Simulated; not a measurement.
**Simulated STM of Ag(100)-(2x1) missing row**

Wanted: filled- and empty-state images of Ag(100)-(2x1) missing row.

Calculated with an electronic-structure code; plane-wave DFT, PBEsol, built-in PAW, in the first sound run; inputs show where later runs differ.

### Step 1. Set-up

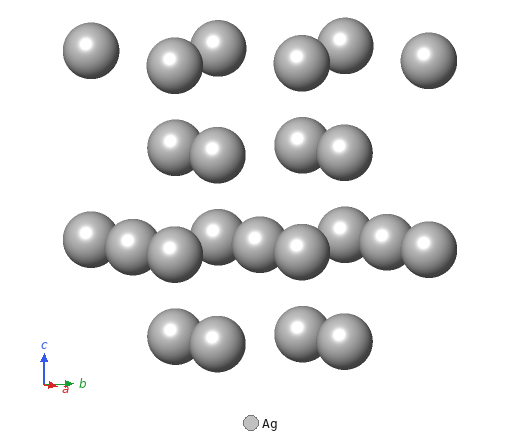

Start, viewed from the side, with the c axis up; silver light grey. 1×2×1 cells are drawn. Some periodic images of atoms are drawn too.

The cell holds 7 atoms: 7 Ag. Cell: a = 5.784 Å, b = 2.892 Å, c = 23.135 Å, α = 90.0°, β = 90.0°, γ = 90.0°. Vacuum lies along c.

### Step 2. Relaxing the slab

The structure is relaxed first, because levels and dipoles at a surface follow the positions of the outer atoms.

File input.yaml:

```yaml
crystal:
  lattice:
    - [5.7841334701, 0.0, 0.0]
    - [0.0, 2.8920667351, 0.0]
    - [0.0, 0.0, 23.135]
  atoms:
    - { symbol: Ag, position: [0.25, 0.5, 0.3674086881] }
    - { symbol: Ag, position: [0.75, 0.5, 0.3674086881] }
    - { symbol: Ag, position: [0.0, 0.0, 0.455802896] }
    - { symbol: Ag, position: [0.5, 0.0, 0.455802896] }
    - { symbol: Ag, position: [0.25, 0.5, 0.544197104] }
    - { symbol: Ag, position: [0.75, 0.5, 0.544197104] }
    - { symbol: Ag, position: [0.0, 0.0, 0.6325913119] }
kpoints:
  mp_grid: { grid: [5, 10, 1] }
hamiltonian:
  xc: pbesol
scf:
  occupations: { method: fermi_dirac, width: 0.1 }
  convergence: { dr2_threshold: 1.0e-08 }
efield:
  axis: 3
  dipole_correction: true
  ramp_position: 0.97
  ramp_width: 0.06
relax:
  f_tol: 0.015
  max_steps: 90
  constraints: [{ sites: [0, 1, 2, 3] }]
output:
  write_potential: true
  write_density: true
  volumetric_format: npy
```

Command:

```sh
$ dft run input.yaml --threads 4 --pin off --max-ram 6144MiB --backend cpu --events-out ev --progress --plain --runs-dir out
```

Numbers of over 12 decimals in the logs are rounded to 6 here.

The program printed:

```text
Engine: dft, aarch64-unknown-linux-gnu
Pseudopotentials: kind: paw
Pseudopotential: Ag, paw, valence charge 19, recommended cutoff 420 eV (normal), Ag.paw
Functional definition: PBEsol
  exchange = pbesol_x
  correlation = pbesol_c
Crystal: 7 atoms, lattice volume = 387.005 Å³
Basis set: ecut = 420 eV, 7567 PW (Γ), exchange–correlation on 80×40×320 points (8 copies of the dense FFT grid, shifted against one another)
Bands: 80, of which v1, the nominal top of the filled ones, is band 67 counted from 1 (66 counted from 0)
Symmetry: 4 space group operations
Space group: Pmm2 (ITA 25), of the structure as read, at distance tolerance 7.3e-5 Å
k-points: 18 of 50
Non-local potential: Ag, projectors of the file, l = 0: 3, l = 1: 2, l = 2: 2, l = 3: 1
PAW form: soft (Blöchl's): semilocal exchange-correlation on the pseudo side does not see the compensation charge
PAW frozen core: Ag, regenerated for the run's functional, and the local potential with it (the file was generated under x = pbe(κ = 0.804, μ = 0.219515), c = pbe(β = 0.066725))
PAW one-centre angular grid: Ag, 590 points (default); XC on 64 Gauss nodes
Initial density: superposition of atomic densities (neutral atoms: chi_scale 0, normalization atom), corrected by the library's trained network
Initial wavefunctions: pseudopotential atomic-orbital guess
Functional: x = pbesol(κ = 0.804, μ = 0.123457), c = pbesol(β = 0.046)
SCF iter   1: F=—  HF=-52653.091258 eV  |F-HF|=—  |Δ(HF+E_count)|=         —  Δρ=4.87e-3  dr2=9.04e-2  ethr=1.77e-3  p=0.018 e·Å  D=8.61e-3 V/Å  ΔV_dip=-0.20 eV  dr2_dipole=9.07e-4  V_vac-E_F(+/−)=4.17/4.36 eV  ⟨swp⟩=8.1  Hψ=6099  notcnv=0  defer=32
efield: sawtooth ramp at fractional position 0.9700 (set: `efield.ramp_position`, or a place that a band, a saddle search or an elastic batch's reference lends), width 0.0600; the density the first Hamiltonian is built on has a dipole p = 0.018 e·Å; the dipole correction subtracts the counter field D = 8.61e-3 V/Å, which shifts the + side's vacuum level by -0.20 eV against the − side's; the planar-averaged density in the ramp window peaks in size at 4.1e-6 e/Å³
preconditioner: auto → LDOS  [metal: Δε(μ)=0.118 eV  Ē_g=8.506 eV  σ=0.100 eV  W_gap=0.28  n_scr=66 (ndim 8)  ℏωp=16.6 eV  f_vac=0.627  D(μ)=2.39/eV (n_scr^D=6)  β→1.0]
SCF iter   2: F=—  HF=-52653.117068 eV  |F-HF|=—  |Δ(HF+E_count)|=   2.58e-2  Δρ=6.99e-3  dr2=1.49e-1  ethr=6.80e-5  p=0.014 e·Å  D=6.78e-3 V/Å  ΔV_dip=-0.16 eV  dr2_dipole=9.98e-6  V_vac-E_F(+/−)=4.21/4.37 eV  ⟨swp⟩=2.3  Hψ=3029  notcnv=0  defer=74
SCF iter   3: F=—  HF=-52653.073345 eV  |F-HF|=—  |Δ(HF+E_count)|=   4.37e-2  Δρ=8.57e-4  dr2=2.52e-3  ethr=6.80e-5  p=0.014 e·Å  D=6.54e-3 V/Å  ΔV_dip=-0.15 eV  dr2_dipole=1.15e-6  V_vac-E_F(+/−)=4.18/4.33 eV  ⟨swp⟩=2.0  Hψ=2714  notcnv=0  defer=74
SCF iter   4: F=—  HF=-52653.072561 eV  |F-HF|=—  |Δ(HF+E_count)|=   7.84e-4  Δρ=1.97e-4  dr2=1.36e-4  ethr=1.89e-6  p=0.014 e·Å  D=6.39e-3 V/Å  ΔV_dip=-0.15 eV  dr2_dipole=3.01e-6  V_vac-E_F(+/−)=4.18/4.32 eV  ⟨swp⟩=3.5  Hψ=3260  notcnv=0  defer=73
SCF iter   5: F=—  HF=-52653.072534 eV  |F-HF|=—  |Δ(HF+E_count)|=   2.67e-5  Δρ=5.12e-5  dr2=9.57e-6  ethr=1.02e-7  p=0.013 e·Å  D=6.29e-3 V/Å  ΔV_dip=-0.15 eV  dr2_dipole=5.26e-8  V_vac-E_F(+/−)=4.18/4.32 eV  ⟨swp⟩=2.0  Hψ=2558  notcnv=0  defer=73
SCF iter   6: F=—  HF=-52653.072407 eV  |F-HF|=—  |Δ(HF+E_count)|=   1.27e-4  Δρ=1.65e-5  dr2=1.29e-6  ethr=7.20e-9  p=0.013 e·Å  D=6.26e-3 V/Å  ΔV_dip=-0.14 eV  dr2_dipole=4.01e-8  V_vac-E_F(+/−)=4.18/4.32 eV  ⟨swp⟩=2.6  Hψ=2691  notcnv=0  defer=73
SCF iter   7: F=—  HF=-52653.072407 eV  |F-HF|=—  |Δ(HF+E_count)|=   1.26e-7  Δρ=3.43e-6  dr2=8.09e-8  ethr=9.72e-10  p=0.013 e·Å  D=6.24e-3 V/Å  ΔV_dip=-0.14 eV  dr2_dipole=1.36e-9  V_vac-E_F(+/−)=4.18/4.32 eV  ⟨swp⟩=2.0  Hψ=2021  notcnv=0  defer=73
SCF iter   8: F=—  HF=-52653.072407 eV  |F-HF|=—  |Δ(HF+E_count)|=   5.02e-8  Δρ=1.57e-6  dr2=1.01e-8  ethr=7.52e-12  p=0.013 e·Å  D=6.22e-3 V/Å  ΔV_dip=-0.14 eV  dr2_dipole=1.00e-10  V_vac-E_F(+/−)=4.17/4.32 eV  ⟨swp⟩=9.1  Hψ=9024  notcnv=0
SCF iter   9: F=-52653.072407 eV  HF=-52653.072407 eV  |F-HF|=5.04e-9  |Δ(HF+E_count)|=   8.66e-9  Δρ=4.74e-7  dr2=9.41e-10  ethr=7.52e-12  p=0.013 e·Å  D=6.22e-3 V/Å  ΔV_dip=-0.14 eV  dr2_dipole=4.22e-13  V_vac-E_F(+/−)=4.17/4.32 eV  ⟨swp⟩=8.1  Hψ=8351  notcnv=0
SCF 1 converged in 9 iterations: F = -52653.072407 eV  dr2 = 9.41e-10
  greatest PAW one-centre occupation: 1.001 electrons in one spin orbital (limit 2), on the Ag atom at site 3 (counted from 0), in its partial waves of l = 0
relax step   1: F+E_penalty+E_count = -52653.07240688 eV  Δ(F+E_penalty+E_count) = +0.000e0 eV  max|allowed force component| = 6.232e-1 eV/Å  Δτ_max = 0.0000 Å  (9 SCF iters, accepted)
Initial density: handed on by an earlier stage of this run
Initial wavefunctions: those handed on with the density
iter 1 solved again at ethr=4.26e-5 eV; its pass at ethr=3.10e-3 eV (dr2=5.66e-2 eV) is discarded
SCF iter   1: F=—  HF=-52653.160102 eV  |F-HF|=—  |Δ(HF+E_count)|=         —  Δρ=3.12e-3  dr2=4.55e-2  ethr=4.26e-5  p=0.013 e·Å  D=6.22e-3 V/Å  ΔV_dip=-0.14 eV  dr2_dipole=1.70e-3  V_vac-E_F(+/−)=4.15/4.29 eV  ⟨swp⟩=2.0  Hψ=5518  notcnv=0  defer=77
efield: sawtooth ramp at fractional position 0.9700 (set: `efield.ramp_position`, or a place that a band, a saddle search or an elastic batch's reference lends), width 0.0600; the density the first Hamiltonian is built on has a dipole p = 0.013 e·Å; the dipole correction subtracts the counter field D = 6.22e-3 V/Å, which shifts the + side's vacuum level by -0.14 eV against the − side's; the planar-averaged density in the ramp window peaks in size at 6.8e-7 e/Å³
preconditioner: auto → LDOS  [metal: Δε(μ)=0.032 eV  Ē_g=8.655 eV  σ=0.100 eV  W_gap=0.08  n_scr=66 (ndim 8)  ℏωp=16.6 eV  f_vac=0.632  D(μ)=2.33/eV (n_scr^D=6)  β→1.0]
SCF iter   2: F=—  HF=-52653.161046 eV  |F-HF|=—  |Δ(HF+E_count)|=   9.43e-4  Δρ=3.56e-3  dr2=5.18e-2  ethr=3.42e-5  p=0.006 e·Å  D=2.96e-3 V/Å  ΔV_dip=-0.07 eV  dr2_dipole=2.17e-3  V_vac-E_F(+/−)=4.26/4.32 eV  ⟨swp⟩=2.2  Hψ=2688  notcnv=0  defer=77
SCF iter   3: F=—  HF=-52653.147274 eV  |F-HF|=—  |Δ(HF+E_count)|=   1.38e-2  Δρ=6.11e-4  dr2=2.20e-3  ethr=3.42e-5  p=0.013 e·Å  D=6.08e-3 V/Å  ΔV_dip=-0.14 eV  dr2_dipole=2.74e-4  V_vac-E_F(+/−)=4.18/4.32 eV  ⟨swp⟩=2.0  Hψ=2656  notcnv=0  defer=77
[...]
SCF iter   4: F=—  HF=-52653.152588 eV  |F-HF|=—  |Δ(HF+E_count)|=   1.72e-4  Δρ=1.77e-4  dr2=9.84e-5  ethr=5.18e-7  p=0.013 e·Å  D=5.85e-3 V/Å  ΔV_dip=-0.14 eV  dr2_dipole=1.27e-6  V_vac-E_F(+/−)=4.19/4.33 eV  ⟨swp⟩=2.2  Hψ=2452  notcnv=0  defer=79
SCF iter   5: F=—  HF=-52653.152626 eV  |F-HF|=—  |Δ(HF+E_count)|=   3.84e-5  Δρ=2.91e-5  dr2=2.71e-6  ethr=7.40e-8  p=0.012 e·Å  D=5.80e-3 V/Å  ΔV_dip=-0.13 eV  dr2_dipole=1.35e-8  V_vac-E_F(+/−)=4.19/4.33 eV  ⟨swp⟩=2.3  Hψ=2469  notcnv=0  defer=79
SCF iter   6: F=—  HF=-52653.152387 eV  |F-HF|=—  |Δ(HF+E_count)|=   2.39e-4  Δρ=1.07e-5  dr2=5.26e-7  ethr=2.03e-9  p=0.012 e·Å  D=5.79e-3 V/Å  ΔV_dip=-0.13 eV  dr2_dipole=3.85e-9  V_vac-E_F(+/−)=4.19/4.33 eV  ⟨swp⟩=2.0  Hψ=2490  notcnv=0  defer=79
SCF iter   7: F=—  HF=-52653.152387 eV  |F-HF|=—  |Δ(HF+E_count)|=   8.07e-8  Δρ=3.03e-6  dr2=3.09e-8  ethr=3.95e-10  p=0.012 e·Å  D=5.77e-3 V/Å  ΔV_dip=-0.13 eV  dr2_dipole=2.50e-10  V_vac-E_F(+/−)=4.19/4.33 eV  ⟨swp⟩=2.1  Hψ=2108  notcnv=0  defer=79
SCF iter   8: F=-52653.152387 eV  HF=-52653.152387 eV  |F-HF|=6.78e-9  |Δ(HF+E_count)|=   8.70e-9  Δρ=6.28e-7  dr2=1.73e-9  ethr=7.52e-12  p=0.012 e·Å  D=5.76e-3 V/Å  ΔV_dip=-0.13 eV  dr2_dipole=5.09e-11  V_vac-E_F(+/−)=4.19/4.33 eV  ⟨swp⟩=9.1  Hψ=8741  notcnv=0
SCF 3 converged in 8 iterations: F = -52653.152387 eV  dr2 = 1.73e-9
relax step   3: F+E_penalty+E_count = -52653.15238738 eV  Δ(F+E_penalty+E_count) = -5.614e-3 eV  max|allowed force component| = 1.636e-2 eV/Å  Δτ_max = 0.0756 Å  (8 SCF iters, accepted)
SCF iter   1: F=—  HF=-52653.152751 eV  |F-HF|=—  |Δ(HF+E_count)|=         —  Δρ=2.09e-4  dr2=1.63e-4  ethr=1.33e-6  p=0.012 e·Å  D=5.76e-3 V/Å  ΔV_dip=-0.13 eV  dr2_dipole=2.54e-7  V_vac-E_F(+/−)=4.20/4.33 eV  ⟨swp⟩=2.9  Hψ=3017  notcnv=0  defer=82
efield: sawtooth ramp at fractional position 0.9700 (set: `efield.ramp_position`, or a place that a band, a saddle search or an elastic batch's reference lends), width 0.0600; the density the first Hamiltonian is built on has a dipole p = 0.012 e·Å; the dipole correction subtracts the counter field D = 5.76e-3 V/Å, which shifts the + side's vacuum level by -0.13 eV against the − side's; the planar-averaged density in the ramp window peaks in size at 2.6e-7 e/Å³
preconditioner: auto → LDOS  [metal: Δε(μ)=0.007 eV  Ē_g=8.703 eV  σ=0.100 eV  W_gap=0.02  n_scr=66 (ndim 8)  ℏωp=16.6 eV  f_vac=0.634  D(μ)=2.29/eV (n_scr^D=6)  β→1.0]
SCF iter   2: F=—  HF=-52653.152778 eV  |F-HF|=—  |Δ(HF+E_count)|=   2.67e-5  Δρ=1.85e-4  dr2=1.93e-4  ethr=1.23e-7  p=0.013 e·Å  D=5.98e-3 V/Å  ΔV_dip=-0.14 eV  dr2_dipole=2.18e-5  V_vac-E_F(+/−)=4.19/4.33 eV  ⟨swp⟩=2.6  Hψ=2857  notcnv=0  defer=82
SCF iter   3: F=—  HF=-52653.152740 eV  |F-HF|=—  |Δ(HF+E_count)|=   3.76e-5  Δρ=5.44e-5  dr2=1.17e-5  ethr=1.23e-7  p=0.012 e·Å  D=5.76e-3 V/Å  ΔV_dip=-0.13 eV  dr2_dipole=6.09e-7  V_vac-E_F(+/−)=4.19/4.33 eV  ⟨swp⟩=2.0  Hψ=2394  notcnv=0  defer=82
SCF iter   4: F=—  HF=-52653.152554 eV  |F-HF|=—  |Δ(HF+E_count)|=   1.87e-4  Δρ=3.90e-5  dr2=4.74e-6  ethr=8.79e-9  p=0.012 e·Å  D=5.79e-3 V/Å  ΔV_dip=-0.13 eV  dr2_dipole=4.95e-9  V_vac-E_F(+/−)=4.19/4.33 eV  ⟨swp⟩=2.4  Hψ=2461  notcnv=0  defer=82
SCF iter   5: F=—  HF=-52653.152553 eV  |F-HF|=—  |Δ(HF+E_count)|=   9.32e-7  Δρ=1.47e-5  dr2=6.90e-7  ethr=3.56e-9  p=0.012 e·Å  D=5.78e-3 V/Å  ΔV_dip=-0.13 eV  dr2_dipole=9.65e-10  V_vac-E_F(+/−)=4.19/4.33 eV  ⟨swp⟩=2.0  Hψ=2230  notcnv=0  defer=82
SCF iter   6: F=—  HF=-52653.152552 eV  |F-HF|=—  |Δ(HF+E_count)|=   1.24e-7  Δρ=4.42e-6  dr2=6.26e-8  ethr=5.19e-10  p=0.012 e·Å  D=5.78e-3 V/Å  ΔV_dip=-0.13 eV  dr2_dipole=3.38e-14  V_vac-E_F(+/−)=4.19/4.33 eV  ⟨swp⟩=2.0  Hψ=2455  notcnv=0  defer=82
SCF iter   7: F=-52653.152552 eV  HF=-52653.152552 eV  |F-HF|=2.98e-10  |Δ(HF+E_count)|=   9.58e-9  Δρ=1.06e-6  dr2=3.54e-9  ethr=7.52e-12  p=0.012 e·Å  D=5.78e-3 V/Å  ΔV_dip=-0.13 eV  dr2_dipole=1.44e-11  V_vac-E_F(+/−)=4.19/4.33 eV  ⟨swp⟩=7.1  Hψ=9676  notcnv=0
SCF 4 converged in 7 iterations: F = -52653.152552 eV  dr2 = 3.54e-9
relax step   4: F+E_penalty+E_count = -52653.15255248 eV  Δ(F+E_penalty+E_count) = -1.651e-4 eV  max|allowed force component| = 3.037e-3 eV/Å  Δτ_max = 0.0098 Å  (7 SCF iters, accepted)
NSCF: frozen V_eff on 18 k-points
the band table was solved once a step of the walk had ended and its energy, with any forces and stress, was formed, with the checks that follow a solve (7481 applications of the Hamiltonian). They found nothing against the state; the energy, forces and stress were not computed again (output.eigenvalues in the input reference)
WARN: The output density's exchange-correlation potential varies sharply where the density is thin. Do not read a vacuum level from v_tot or v_xc, or from such a field of the output density. On a cell that repeats whose density bears no net charge and no dipole along the vacuum's axis use v_es (v_loc + v_h of the components); under efield.dipole_correction with no amplitude use v_es + v_field, which holds any externa [...]
SCF converged after 7 iterations
Free energy (F): -52653.152552 eV
Harris-Foulkes:  -52653.152552 eV  (|F-HF|=2.98e-10)
Internal energy: -52653.079431 eV  (E = F + TS)
E sigma→0 (E₀):  -52653.115992 eV
Entropy (-TS):   -0.073122 eV (-10.446 meV/atom)
Fermi energy:    2.365191 eV
Dipole field:    D = 0.005786 V/Å  (p = 0.012376 e·Å, saw-weighted, corrected)
Work function:   Φ+ = 4.1927 eV   Φ− = 4.3266 eV
Levels:          The Fermi level and band energies are counted from a zero that moves with the ramp; work functions are not
--- Per-component energies (eV) ---
  E_band       = -3603.794656
  E_kinetic    = 3690.259128
  E_local      = -193602.118692  (includes V_loc(G=0)·N_el)
  E_nonlocal   = 580.857214
  E_hartree    = 95122.719684
  E_xc         = -1280.778938
  E_vxc        = -1633.702753  (∫ρ·V_xc dr)
  E_paw        = -26845.540718  (= ΣΔE_a)
  E_vpaw       = -2884.909785  (= ΣTr[D̂ρ^β])
  E_aug_tail   = 0.002080  (compensation charges beyond the density's cutoff)
  E_efield     = 0.000036  (sawtooth field / dipole correction)
  E_vefield    = 0.377157  (∫n·V_field dr)
  E_ewald      = 69679.261601
  E_core_change = 2.259173  (= ΣΔE_core)
  E_smearing   = -0.073122  (= −TS)
  E_closure    = -0.000000  (closes the sum)
  Σ components = -52653.152552   (vs F -52653.152552, Δ=0.00e0)
--- Forces (eV/Å), atoms counted from 1 ---
  atom   1  Ag    -0.01252394     0.00000000     0.27293332
  atom   2  Ag     0.01252394     0.00000000     0.27293332
  atom   3  Ag     0.00000000    -0.00000000    -0.29532368
  atom   4  Ag     0.00000000    -0.00000000    -0.24725571
  atom   5  Ag     0.00147824    -0.00000000    -0.00303694
  atom   6  Ag    -0.00147824     0.00000000    -0.00303694
  atom   7  Ag     0.00000000     0.00000000     0.00277370
  max |Σ_I F_I| component: 1.29e-5 eV/Å
--- Band table (eV; the first three rows and the last of 18) ---
  k-point 0: bands = [... 63 lower, -0.4225, -0.3747, 0.2294, 1.9113, 2.1913, 2.5248, 2.8043, 3.8603, ... 9 higher]
  k-point 1: bands = [... 63 lower, -0.5203, -0.4127, 0.6083, 2.1799, 2.4082, 2.8946, 3.1727, 4.1215, ... 9 higher]
  k-point 2: bands = [... 63 lower, -0.5064, -0.3946, 1.3007, 2.7982, 2.9571, 3.7009, 4.1777, 4.7669, ... 9 higher]
  k-point 17: bands = [... 63 lower, 2.7551, 2.8656, 3.4136, 3.6252, 3.9657, 4.2235, 5.2647, 5.6724, ... 9 higher]
--- Relaxed structure (4 steps of the walk, 4 accepted, 0 SCFs on fresh bases) ---
  F+E_penalty+E_count = -52653.15255248 eV   max|allowed force component| = 3.037e-3 eV/Å
  atoms:
    - { symbol: Ag, position: [0.25, 0.500000, 0.367409] }
    - { symbol: Ag, position: [0.75, 0.500000, 0.367409] }
    - { symbol: Ag, position: [0.0, 0.0, 0.455802896] }
    - { symbol: Ag, position: [0.5, 0.0, 0.455802896] }
    - { symbol: Ag, position: [0.257107, 0.500000, 0.542067] }
    - { symbol: Ag, position: [0.742893, 0.500000, 0.542067] }
    - { symbol: Ag, position: [0.0, -5.063811638296318e-18, 0.621188] }
```

The job ended after 45 s (4 threads of Arm Neoverse V2, shared host; peak memory 1.1 GiB).

Relaxation path:

```csv
step,energy less that of the first step (eV),largest force component (eV/Å)
1,0.0000,0.6232
2,-0.0744,0.1248
3,-0.0800,0.0164
4,-0.0801,0.0030
```

The run keeps the 4 symmetry operations that it works with, so distortions that break them were not tested.

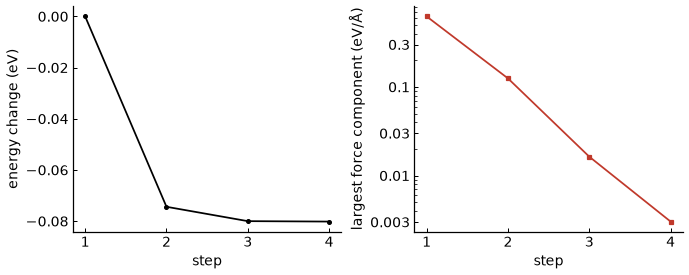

Energy and largest force along the relaxation.

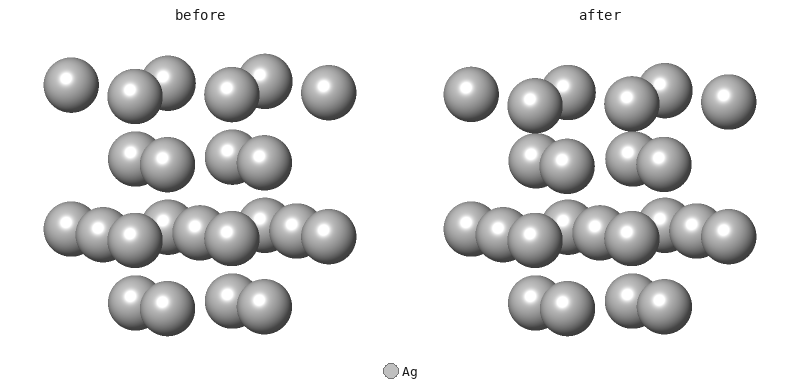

The structure before and after the relaxation, drawn at the same scale.

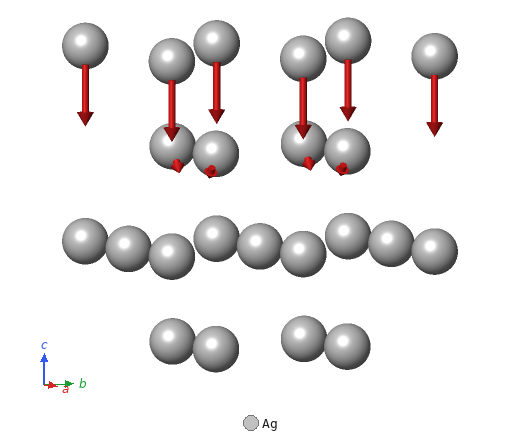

Displacements in the relaxation, exaggerated; the longest in the cell stands for 0.26 Å. 1×2×1 cells are drawn. Some periodic images of atoms are drawn too.

The atoms that moved most (Å):

```csv
atom,dx,dy,dz,length
Ag7,0.000,0.000,-0.264,0.264
Ag5,0.041,0.000,-0.049,0.064
Ag6,-0.041,0.000,-0.049,0.064
```

Numbers from this step:

| Quantity | Value |
| --- | --- |
| energy at zero smearing | -52653.1160 eV |
| work function, upper face | 4.193 eV |
| work function, lower face | 4.327 eV |
| dipole along the normal | 0.01238 e·Å |
| step between the vacuum levels | -0.1339 eV |

The relaxation took 4 steps and lowered the energy by 0.080 eV; the largest force on the free atoms ends at 0.0030 eV/Å.

The work function of the upper face is 4.19 eV.

(Continued in part 2 of 3.)

[Logs are printed without paths, hosts, clocks, repeated set-up lines and the standing remarks that a program may print on its own settings, such as how far it seeks lower states.]

[Hosts, paths, dates, database ids (printed as entryN), source tags and the programs' standing remarks are cut or masked in the printed files.]
